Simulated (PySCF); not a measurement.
# OCS (carbonyl sulfide) at CCSD(T)/ANO-RCC-VTZP (sfX2C)

Aim: the vertical ionisation energy of OCS (carbonyl sulfide) at CCSD(T)/ANO-RCC-VTZP (sfX2C), from 2 runs. 

Program for the calculation: PySCF 2.14.0.

**1. The system as given**

OCS has 3 atoms, charge 0, and is taken as a singlet. As SMILES, `O=C=S`. Geometry: relaxed at GFN2-xTB.

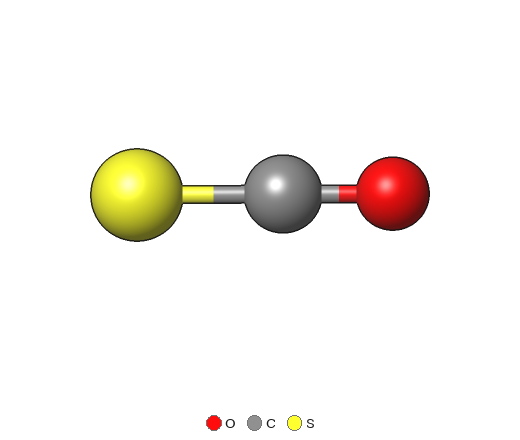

The structure, seen from a chosen angle (oxygen red, carbon grey, sulfur yellow).

**2. The energy at CCSD(T)/ANO-RCC-VTZP (sfX2C)**

The input, run.py:

```python
from pyscf import gto, scf, cc

mol = gto.M(
    atom=[
    ('O', (0.917690, 0.682680, 0.579560)),
    ('C', (0.092740, 0.066300, 0.058350)),
    ('S', (-1.010430, -0.748980, -0.637910)),
],
    max_memory=1860,
    charge=0,
    spin=0,
    basis='ano-rcc-vtzp',
    verbose=3,
)

mf = scf.RHF(mol)
mf = mf.sfx2c1e()
mf.conv_tol = 1e-10
mf.kernel()
if not mf.converged:
    mf = mf.newton().run(mf.mo_coeff, mf.mo_occ)

mycc = cc.CCSD(mf, frozen=7)
mycc.kernel()
e_t = mycc.ccsd_t()
etot = mycc.e_tot + e_t
print('E(%s) = %.9f' % ('CCSD(T)', etot))
```

Command:

```bash
$ OMP_NUM_THREADS=1 python run.py
```

Log:

```text
converged SCF energy = -511.498843982088
E(CCSD) = -512.0473908882317  E_corr = -0.5485469061432027
CCSD(T) correction = -0.0313113567171786
E(CCSD(T)) = -512.078702245
```

It took 28 s on 1 thread of Arm Neoverse V2, shared host; peak memory 0.5 GiB.

**3. The doublet cation**

The input, run.py:

```python
from pyscf import gto, scf, cc

mol = gto.M(
    atom='''
O      1.734183     1.290078     1.095210
C      0.175253     0.125289     0.110266
S     -1.909436    -1.415367    -1.205475
''',
    max_memory=1860,
    spin=1,
    charge=1,
    unit='bohr',
    verbose=4,
    basis='ano-rcc-vtzp',
)

mf = scf.UHF(mol)
mf = mf.x2c()
mf.conv_tol = 1e-10
mf.kernel()
if not mf.converged:
    mf = mf.newton().run(mf.mo_coeff, mf.mo_occ)

mycc = cc.CCSD(mf, frozen=7)
mycc.kernel()
e_t = mycc.ccsd_t()
energy = mycc.e_tot + e_t
print(f'total energy: {energy:.8f} hartree')
```

Command:

```bash
$ OMP_NUM_THREADS=1 python run.py
```

Log:

```text
PySCF version 2.14.0

[INPUT] num. atoms = 3
[INPUT] num. electrons = 29
[INPUT] charge = 1
[INPUT] spin (= nelec alpha-beta = 2S) = 1
[INPUT] symmetry False subgroup None
[INPUT] Mole.unit = bohr
[INPUT] Symbol           X                Y                Z      unit          X                Y                Z       unit  Magmom
[INPUT]  1 O      0.917690123165   0.682679877909   0.579560173172 AA    1.734183000000   1.290078000000   1.095210000000 Bohr   0.0
[INPUT]  2 C      0.092739893745   0.066300083579   0.058350254339 AA    0.175253000000   0.125289000000   0.110266000000 Bohr   0.0
[INPUT]  3 S     -1.010430016910  -0.748979961488  -0.637909898334 AA   -1.909436000000  -1.415367000000  -1.205475000000 Bohr   0.0

nuclear repulsion = 80.1878782655781
number of shells = 12
number of NR pGTOs = 270
number of NR cGTOs = 94
basis = ano-rcc-vtzp
ecp = {}

******** <class 'pyscf.x2c.sfx2c1e.sfX2C1eUHF'> ********
method = sfX2C1eUHF
initial guess = minao
damping factor = 0
level_shift factor = 0
DIIS = <class 'pyscf.scf.diis.CDIIS'>
diis_start_cycle = 1
diis_space = 8
diis_damp = 0
SCF conv_tol = 1e-10
SCF conv_tol_grad = None
SCF max_cycles = 50
direct_scf = True
direct_scf_tol = 1e-13
number electrons alpha = 15  beta = 14

******** <class 'pyscf.x2c.sfx2c1e.SpinFreeX2CHelper'> ********
approx = 1e
xuncontract = 1
Set gradient conv threshold to 1e-05
[... 3 lines left out ...]
WARN: beta  nocc = 14  HOMO -0.346398826178999 >= LUMO -0.346398224205604
[... 82 lines left out ...]
converged SCF energy = -511.126345538461  <S^2> = 0.90608714  2S+1 = 2.1504299
[... 12 lines left out ...]
Init t2, MP2 energy = -0.483449505966899
[... 17 lines left out ...]
UCCSD converged
[... 2 lines left out ...]
total energy: -511.66564688 hartree
```

It took 1.8 min on 1 thread of Arm Neoverse V2, shared host; peak memory 2.6 GiB.

**4. Results**

At CCSD(T)/ANO-RCC-VTZP (sfX2C), 7 core orbitals frozen:

```
                                                                  quantity          value
                                                 singlet OCS: total energy  -512.07870 Eh
                         singlet OCS: dipole moment (Hartree–Fock density)         0.89 D
                          singlet OCS: HOMO energy (Hartree–Fock orbitals)      -11.49 eV
                          singlet OCS: LUMO energy (Hartree–Fock orbitals)        3.01 eV
                        singlet OCS: HOMO–LUMO gap (Hartree–Fock orbitals)       14.50 eV
                  singlet OCS: correlation energy (7 core orbitals frozen)     -579.9 mEh
                                               singlet OCS: (T) correction     -31.31 mEh
                                                singlet OCS: T1 diagnostic          0.019
                                              doublet cation: total energy  -511.66565 Eh
doublet cation: HOMO energy (Hartree–Fock orbitals) (highest over α and β)      -19.34 eV
 doublet cation: LUMO energy (Hartree–Fock orbitals) (lowest over α and β)       -8.83 eV
               doublet cation: correlation energy (7 core orbitals frozen)     -539.3 mEh
                                            doublet cation: (T) correction     -27.22 mEh
                         doublet cation: ⟨S²⟩ of the reference determinant          0.906
                                             doublet cation: T1 diagnostic          0.038
                        vertical ionisation energy (to the doublet cation)      11.240 eV
```

What this shows: Removing an electron at fixed nuclei costs 11.24 eV (259 kcal/mol). Mulliken charges (singlet OCS) of the mean-field density run from -0.36 on S3 to +0.42 on C2; they depend strongly on the basis. The triples (singlet OCS) make up 5.4 % of the correlation energy. ⟨S²⟩ (doublet cation) is 0.91 where a pure doublet has 0.75: the reference is spin-contaminated. Mulliken charges (doublet cation) of the mean-field density run from +0.25 on O1 to +0.43 on C2; they depend strongly on the basis. The triples (doublet cation) make up 5.0 % of the correlation energy.
